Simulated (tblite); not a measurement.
**Geometry relaxation of C5H8FNSi**

The run: geometry relaxation of C5H8FNSi. Method and program: GFN2-xTB geometry optimisation, gas phase (tblite 0.8.0).

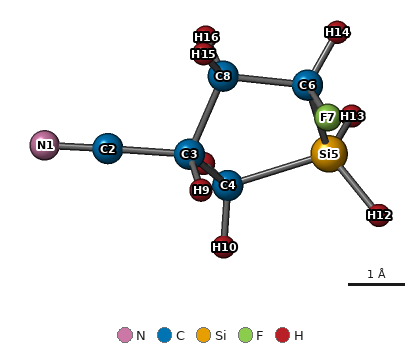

Fig. 1: The input geometry (ball-and-stick view, seen at a tilt; atoms are numbered from 1 in the order of the input). Bond lengths as drawn: C–C 1.48 to 1.55 Å, C–F 1.36 Å, C–H 1.09 to 1.11 Å, C–N 1.15 Å, C–Si 1.90 to 1.91 Å and H–Si 1.48 Å.

### The input
```
{"job": {"xc": "GFN2-xTB", "basis": "xTB", "kind": "relax"}, "charge": 0, "multiplicity": 1}
N     -3.129600    -1.631200    -0.338800
C     -2.138300    -1.141600    -0.025700
C     -0.848500    -0.533900     0.381700
C      0.341200    -1.258100    -0.279700
Si     1.777600     0.004400    -0.226800
C      0.624700     1.446700     0.225800
F      0.740300     1.656300     1.567100
C     -0.787700     0.954200    -0.059100
H     -0.756600    -0.581100     1.473200
H      0.596000    -2.178900     0.280300
H      0.133600    -1.530800    -1.316800
H      2.769600    -0.329900     0.819800
H      2.356700     0.155800    -1.583000
H      0.869200     2.380000    -0.291600
H     -1.535100     1.557000     0.485000
H     -1.020500     1.040000    -1.122900
```

The first line tells a small driver script what to run in tblite; the rest is the geometry in Å.

Run on 1 CPU thread, shared host.

Command:
```bash
OMP_NUM_THREADS=1 python <driver script> task.json out
```

### Output
```
step      E/eV     max force
  0    -656.41679    1.168
  1    -656.48105    0.576
  2    -656.50182    0.934
  3    -656.49909    1.891
  4    -656.51906    0.216
  5    -656.52427    0.197
  6    -656.53096    0.273
  7    -656.53385    0.171
  8    -656.53702    0.134
  9    -656.53858    0.148
 10    -656.53950    0.101
 11    -656.53999    0.052
 12    -656.54042    0.058
 13    -656.54076    0.066
 14    -656.54104    0.048
 15    -656.54123    0.033
 16    -656.54123    0.033
 17    -656.54131    0.027
 18    -656.54148    0.021
 19    -656.54151    0.051
 20    -656.54158    0.033
 21    -656.54164    0.022
 22    -656.54174    0.023
 23    -656.54179    0.020
 24    -656.54185    0.016
 25    -656.54189    0.016
 26    -656.54194    0.022
 27    -656.54199    0.020
 28    -656.54203    0.015
 29    -656.54206    0.014
 30    -656.54210    0.020
 31    -656.54214    0.022
 32    -656.54218    0.016
 33    -656.54220    0.012
 34    -656.54223    0.016
 35    -656.54227    0.021
 36    -656.54232    0.024
 37    -656.54238    0.018
 38    -656.54244    0.017
 39    -656.54250    0.019
 40    -656.54257    0.025
 41    -656.54265    0.024
 42    -656.54271    0.018
 43    -656.54276    0.015
 44    -656.54280    0.019
 45    -656.54284    0.022
 46    -656.54289    0.021
 47    -656.54294    0.016
 48    -656.54297    0.015
 49    -656.54301    0.019
 50    -656.54304    0.014
 51    -656.54307    0.010
 52    -656.54309    0.009
 53    -656.54310    0.006
 54    -656.54310    0.007
 55    -656.54311    0.008
 56    -656.54313    0.009
 57    -656.54313    0.007
 58    -656.54314    0.004
```

### Trajectory as extended XYZ (Å, eV, eV/Å), 12 frames, from step=0 to step=58
```
16
Properties=species:S:1:pos:R:3:forces:R:3 step=0 energy=-656.41679
N    -3.1296   -1.6312   -0.3388    0.7270   0.3840   0.1700
C    -2.1383   -1.1416   -0.0257    0.4690   0.1220   0.3040
C    -0.8485   -0.5339    0.3817   -0.8580  -0.1060  -0.7850
C     0.3412   -1.2581   -0.2797    0.2860  -0.3260   0.4750
Si    1.7776    0.0044   -0.2268    0.5900  -0.7330  -0.3600
C     0.6247    1.4467    0.2258   -0.0620  -0.1090  -0.7870
F     0.7403    1.6563    1.5671    0.0860   0.4540   0.8930
C    -0.7877    0.9542   -0.0591   -0.4820  -0.1010   0.1830
H    -0.7566   -0.5811    1.4732   -0.0920  -0.0480  -0.1170
H     0.5960   -2.1789    0.2803   -0.2970   0.3420  -0.4090
H     0.1336   -1.5308   -1.3168   -0.1980  -0.0650   0.1910
H     2.7696   -0.3299    0.8198   -0.2710   0.2320  -0.2490
H     2.3567    0.1558   -1.5830   -0.0670   0.0580   0.3420
H     0.8692    2.3800   -0.2916   -0.2380   0.1440   0.2150
H    -1.5351    1.5570    0.4850    0.2630  -0.1890  -0.0750
H    -1.0205    1.0400   -1.1229    0.1430  -0.0580   0.0080
16
Properties=species:S:1:pos:R:3:forces:R:3 step=5 energy=-656.52427
N    -3.0997   -1.6152   -0.3326    0.1740   0.0770   0.0520
C    -2.1103   -1.1360   -0.0120   -0.0850  -0.0660  -0.0890
C    -0.8564   -0.5316    0.3619    0.0820   0.0220   0.0120
C     0.3436   -1.2623   -0.2707   -0.0030  -0.0880  -0.0370
Si    1.7913   -0.0309   -0.2414   -0.0650   0.0650   0.0000
C     0.6246    1.4351    0.2156    0.0370   0.0120   0.0530
F     0.7444    1.6814    1.5840    0.0120   0.0620  -0.0590
C    -0.7967    0.9469   -0.0595    0.0970   0.0450  -0.0200
H    -0.7682   -0.5835    1.4525   -0.0150   0.0130   0.0440
H     0.5738   -2.1789    0.2658   -0.1430  -0.1140   0.0090
H     0.1182   -1.5382   -1.3003   -0.1330  -0.0710  -0.0230
H     2.7592   -0.3137    0.8100    0.0210   0.0720   0.0210
H     2.3603    0.1614   -1.5714    0.0750   0.0360  -0.0280
H     0.8463    2.3883   -0.2752   -0.1350  -0.0130   0.0640
H    -1.5259    1.5492    0.4877    0.0290  -0.0470   0.0190
H    -1.0121    1.0370   -1.1257    0.0530  -0.0050  -0.0180
16
Properties=species:S:1:pos:R:3:forces:R:3 step=10 energy=-656.53950
N    -3.0850   -1.6110   -0.3318   -0.0680  -0.0450  -0.0590
C    -2.0954   -1.1322   -0.0188    0.0190   0.0210   0.0500
C    -0.8448   -0.5309    0.3632    0.0120  -0.0150   0.0110
C     0.3416   -1.2792   -0.2764   -0.0310   0.0200   0.0080
Si    1.7884   -0.0316   -0.2475   -0.0400  -0.0380   0.0000
C     0.6292    1.4386    0.2207    0.0110   0.0160   0.0120
F     0.7495    1.6989    1.5853    0.0120  -0.0210  -0.0310
C    -0.7845    0.9446   -0.0599    0.0080  -0.0120   0.0250
H    -0.7696   -0.5797    1.4567    0.0380  -0.0040  -0.0190
H     0.5368   -2.2053    0.2631   -0.0010   0.0070  -0.0340
H     0.0845   -1.5567   -1.3014    0.0010   0.0010   0.0320
H     2.7585   -0.2904    0.8104   -0.0070   0.0360   0.0070
H     2.3768    0.1717   -1.5706    0.0110   0.0150   0.0110
H     0.8169    2.3976   -0.2669    0.0220   0.0200  -0.0300
H    -1.5167    1.5380    0.4906   -0.0230   0.0090  -0.0020
H    -0.9938    1.0368   -1.1280    0.0370  -0.0090   0.0180
16
Properties=species:S:1:pos:R:3:forces:R:3 step=15 energy=-656.54123
N    -3.0846   -1.6140   -0.3409    0.0140   0.0030  -0.0020
C    -2.1002   -1.1327   -0.0131    0.0090   0.0080  -0.0020
C    -0.8467   -0.5319    0.3664   -0.0060   0.0000   0.0140
C     0.3361   -1.2804   -0.2763    0.0030  -0.0050  -0.0110
Si    1.7833   -0.0350   -0.2484    0.0160   0.0110  -0.0020
C     0.6310    1.4405    0.2196   -0.0150  -0.0140   0.0010
F     0.7553    1.6983    1.5827    0.0260   0.0100   0.0130
C    -0.7828    0.9442   -0.0558   -0.0190  -0.0070  -0.0060
H    -0.7604   -0.5811    1.4577    0.0000  -0.0060   0.0240
H     0.5321   -2.2092    0.2570    0.0050  -0.0020   0.0080
H     0.0781   -1.5586   -1.2993   -0.0140   0.0130  -0.0270
H     2.7553   -0.2784    0.8117   -0.0140   0.0120   0.0070
H     2.3808    0.1758   -1.5665   -0.0030  -0.0040   0.0050
H     0.8181    2.3998   -0.2710    0.0080  -0.0230   0.0000
H    -1.5196    1.5374    0.4897    0.0010   0.0090  -0.0060
H    -0.9834    1.0341   -1.1248   -0.0110  -0.0070  -0.0160
16
Properties=species:S:1:pos:R:3:forces:R:3 step=21 energy=-656.54164
N    -3.0824   -1.6135   -0.3423    0.0030   0.0010  -0.0070
C    -2.0988   -1.1321   -0.0126   -0.0020  -0.0080   0.0060
C    -0.8460   -0.5322    0.3688   -0.0100   0.0060   0.0020
C     0.3358   -1.2802   -0.2780   -0.0060   0.0080   0.0050
Si    1.7832   -0.0347   -0.2483    0.0100  -0.0080  -0.0030
C     0.6298    1.4384    0.2206    0.0080   0.0010  -0.0120
F     0.7597    1.6993    1.5829   -0.0040  -0.0030   0.0000
C    -0.7845    0.9435   -0.0558    0.0040   0.0000   0.0090
H    -0.7601   -0.5822    1.4609    0.0060  -0.0010  -0.0070
H     0.5328   -2.2085    0.2562    0.0000  -0.0040  -0.0160
H     0.0755   -1.5551   -1.3022   -0.0050   0.0070   0.0080
H     2.7528   -0.2755    0.8145   -0.0100   0.0080   0.0050
H     2.3809    0.1753   -1.5664    0.0000  -0.0020   0.0060
H     0.8196    2.3952   -0.2717    0.0030   0.0090  -0.0130
H    -1.5204    1.5393    0.4880   -0.0020  -0.0030  -0.0020
H    -0.9855    1.0317   -1.1259    0.0060  -0.0090   0.0190
16
Properties=species:S:1:pos:R:3:forces:R:3 step=26 energy=-656.54194
N    -3.0800   -1.6138   -0.3469    0.0130   0.0030   0.0040
C    -2.0982   -1.1332   -0.0103   -0.0130  -0.0020  -0.0020
C    -0.8465   -0.5321    0.3728    0.0130  -0.0080   0.0010
C     0.3342   -1.2784   -0.2786    0.0000  -0.0060  -0.0020
Si    1.7840   -0.0357   -0.2483   -0.0210   0.0010   0.0060
C     0.6307    1.4377    0.2187   -0.0010   0.0060   0.0010
F     0.7636    1.6996    1.5809   -0.0020   0.0070  -0.0120
C    -0.7846    0.9429   -0.0529    0.0060   0.0010  -0.0040
H    -0.7574   -0.5838    1.4640   -0.0010   0.0000   0.0030
H     0.5326   -2.2098    0.2493   -0.0080  -0.0040  -0.0080
H     0.0702   -1.5481   -1.3033    0.0010   0.0060   0.0030
H     2.7473   -0.2696    0.8207    0.0050  -0.0030   0.0080
H     2.3823    0.1736   -1.5653    0.0100  -0.0050  -0.0040
H     0.8218    2.3931   -0.2766   -0.0110   0.0040   0.0030
H    -1.5217    1.5406    0.4870    0.0070  -0.0030   0.0120
H    -0.9858    1.0260   -1.1227    0.0010   0.0030  -0.0080
16
Properties=species:S:1:pos:R:3:forces:R:3 step=31 energy=-656.54214
N    -3.0774   -1.6145   -0.3487   -0.0120  -0.0040   0.0020
C    -2.0975   -1.1329   -0.0084    0.0170   0.0020   0.0020
C    -0.8451   -0.5330    0.3751   -0.0070   0.0060  -0.0030
C     0.3332   -1.2790   -0.2793    0.0040   0.0030  -0.0030
Si    1.7826   -0.0361   -0.2471    0.0220  -0.0010  -0.0010
C     0.6307    1.4392    0.2163    0.0020  -0.0040   0.0000
F     0.7648    1.7034    1.5776    0.0010   0.0080   0.0080
C    -0.7838    0.9419   -0.0523   -0.0050  -0.0010   0.0040
H    -0.7557   -0.5847    1.4664    0.0030   0.0010  -0.0030
H     0.5296   -2.2141    0.2426   -0.0010  -0.0020   0.0020
H     0.0670   -1.5421   -1.3047    0.0010   0.0000  -0.0120
H     2.7439   -0.2673    0.8256   -0.0070  -0.0030  -0.0050
H     2.3861    0.1699   -1.5633    0.0000  -0.0070   0.0130
H     0.8187    2.3949   -0.2795   -0.0040  -0.0030  -0.0070
H    -1.5190    1.5392    0.4905   -0.0030   0.0000  -0.0040
H    -0.9857    1.0240   -1.1223   -0.0100   0.0030   0.0070
16
Properties=species:S:1:pos:R:3:forces:R:3 step=36 energy=-656.54232
N    -3.0755   -1.6150   -0.3481    0.0100   0.0020   0.0080
C    -2.0953   -1.1342   -0.0072   -0.0200  -0.0040   0.0000
C    -0.8438   -0.5333    0.3765    0.0040  -0.0070  -0.0030
C     0.3333   -1.2784   -0.2823   -0.0070   0.0030   0.0000
Si    1.7842   -0.0370   -0.2449   -0.0230   0.0010   0.0080
C     0.6311    1.4396    0.2150   -0.0090   0.0030  -0.0030
F     0.7671    1.7106    1.5752    0.0000   0.0000  -0.0130
C    -0.7841    0.9414   -0.0500   -0.0030   0.0010  -0.0020
H    -0.7525   -0.5852    1.4677    0.0030  -0.0060  -0.0070
H     0.5262   -2.2172    0.2350    0.0040   0.0100  -0.0090
H     0.0650   -1.5347   -1.3097    0.0100   0.0020   0.0090
H     2.7394   -0.2667    0.8318    0.0110  -0.0080   0.0130
H     2.3918    0.1634   -1.5586    0.0110   0.0020  -0.0080
H     0.8149    2.3936   -0.2858    0.0110  -0.0040  -0.0020
H    -1.5188    1.5389    0.4930   -0.0020   0.0000   0.0110
H    -0.9904    1.0233   -1.1190    0.0020   0.0050  -0.0030
16
Properties=species:S:1:pos:R:3:forces:R:3 step=42 energy=-656.54271
N    -3.0751   -1.6189   -0.3418   -0.0130  -0.0060   0.0060
C    -2.0953   -1.1366   -0.0023   -0.0010   0.0000  -0.0020
C    -0.8430   -0.5346    0.3764    0.0010  -0.0020   0.0000
C     0.3320   -1.2750   -0.2891    0.0080  -0.0060  -0.0060
Si    1.7850   -0.0379   -0.2372    0.0070  -0.0010  -0.0040
C     0.6285    1.4415    0.2092    0.0160   0.0010   0.0000
F     0.7701    1.7283    1.5653   -0.0040  -0.0010   0.0020
C    -0.7881    0.9415   -0.0460    0.0110   0.0020  -0.0010
H    -0.7437   -0.5907    1.4663   -0.0080  -0.0010   0.0080
H     0.5224   -2.2203    0.2161    0.0050  -0.0030   0.0090
H     0.0668   -1.5192   -1.3196   -0.0070   0.0020  -0.0100
H     2.7318   -0.2719    0.8482   -0.0160   0.0040  -0.0050
H     2.4087    0.1501   -1.5465    0.0000   0.0120   0.0130
H     0.8127    2.3896   -0.3024    0.0040   0.0010  -0.0070
H    -1.5190    1.5365    0.5054    0.0060  -0.0030  -0.0020
H    -1.0014    1.0267   -1.1134   -0.0080   0.0020   0.0010
16
Properties=species:S:1:pos:R:3:forces:R:3 step=47 energy=-656.54294
N    -3.0771   -1.6222   -0.3348    0.0020   0.0050   0.0080
C    -2.0964   -1.1381    0.0000    0.0100   0.0000  -0.0020
C    -0.8423   -0.5363    0.3758   -0.0030   0.0030  -0.0040
C     0.3317   -1.2745   -0.2945   -0.0050   0.0020   0.0030
Si    1.7852   -0.0393   -0.2336    0.0040   0.0010  -0.0020
C     0.6300    1.4426    0.2051   -0.0130  -0.0040  -0.0020
F     0.7713    1.7387    1.5591    0.0060   0.0020  -0.0020
C    -0.7876    0.9411   -0.0444   -0.0090  -0.0040   0.0010
H    -0.7416   -0.5950    1.4661   -0.0020   0.0020  -0.0110
H     0.5224   -2.2221    0.2064   -0.0040  -0.0040  -0.0090
H     0.0659   -1.5096   -1.3273   -0.0030  -0.0110   0.0070
H     2.7226   -0.2738    0.8584   -0.0010  -0.0010   0.0110
H     2.4200    0.1479   -1.5364    0.0070   0.0120  -0.0070
H     0.8140    2.3867   -0.3143   -0.0010  -0.0040   0.0030
H    -1.5159    1.5339    0.5127    0.0050   0.0060   0.0020
H    -1.0098    1.0292   -1.1098    0.0060  -0.0040   0.0010
16
Properties=species:S:1:pos:R:3:forces:R:3 step=52 energy=-656.54309
N    -3.0787   -1.6236   -0.3274    0.0000   0.0000  -0.0010
C    -2.0958   -1.1396    0.0009   -0.0080   0.0000   0.0040
C    -0.8418   -0.5372    0.3744    0.0030  -0.0010   0.0010
C     0.3315   -1.2742   -0.2982    0.0020  -0.0020  -0.0040
Si    1.7865   -0.0400   -0.2319   -0.0040  -0.0020   0.0010
C     0.6296    1.4421    0.2021    0.0050   0.0010   0.0010
F     0.7734    1.7459    1.5543    0.0020  -0.0030  -0.0010
C    -0.7885    0.9406   -0.0432    0.0040   0.0030  -0.0010
H    -0.7410   -0.5974    1.4641    0.0060   0.0000   0.0040
H     0.5212   -2.2245    0.1981   -0.0030   0.0020   0.0010
H     0.0642   -1.5065   -1.3310    0.0030  -0.0020  -0.0020
H     2.7152   -0.2753    0.8681   -0.0020  -0.0010   0.0000
H     2.4295    0.1510   -1.5307    0.0010   0.0040   0.0030
H     0.8143    2.3835   -0.3218   -0.0060   0.0010  -0.0010
H    -1.5129    1.5340    0.5182   -0.0050   0.0000  -0.0020
H    -1.0142    1.0300   -1.1076    0.0020   0.0020  -0.0030
16
Properties=species:S:1:pos:R:3:forces:R:3 step=58 energy=-656.54314
N    -3.0794   -1.6236   -0.3251   -0.0020   0.0010   0.0020
C    -2.0965   -1.1394    0.0030    0.0030   0.0000   0.0000
C    -0.8415   -0.5375    0.3742    0.0000   0.0000  -0.0010
C     0.3310   -1.2745   -0.3001    0.0020   0.0000   0.0000
Si    1.7862   -0.0407   -0.2313    0.0010   0.0020   0.0000
C     0.6298    1.4422    0.2012   -0.0010   0.0000   0.0000
F     0.7751    1.7472    1.5528   -0.0020   0.0000   0.0000
C    -0.7885    0.9405   -0.0430   -0.0010   0.0000   0.0000
H    -0.7380   -0.5980    1.4639    0.0030   0.0010  -0.0020
H     0.5198   -2.2251    0.1960    0.0010  -0.0010   0.0010
H     0.0645   -1.5066   -1.3332   -0.0030   0.0020   0.0000
H     2.7119   -0.2767    0.8712   -0.0030  -0.0020  -0.0020
H     2.4331    0.1539   -1.5276    0.0000  -0.0010   0.0020
H     0.8124    2.3831   -0.3244    0.0020   0.0010   0.0020
H    -1.5131    1.5336    0.5185   -0.0010  -0.0010  -0.0010
H    -1.0145    1.0307   -1.1074    0.0010  -0.0030  -0.0010
```

### Summary

- outcome: converged
- total energy: −656.5431 eV
- wall time: 0.78 s
- peak memory: 0.2 GiB

Hardware: one thread of Intel Xeon at 2.5 GHz. The machine was shared with other jobs.
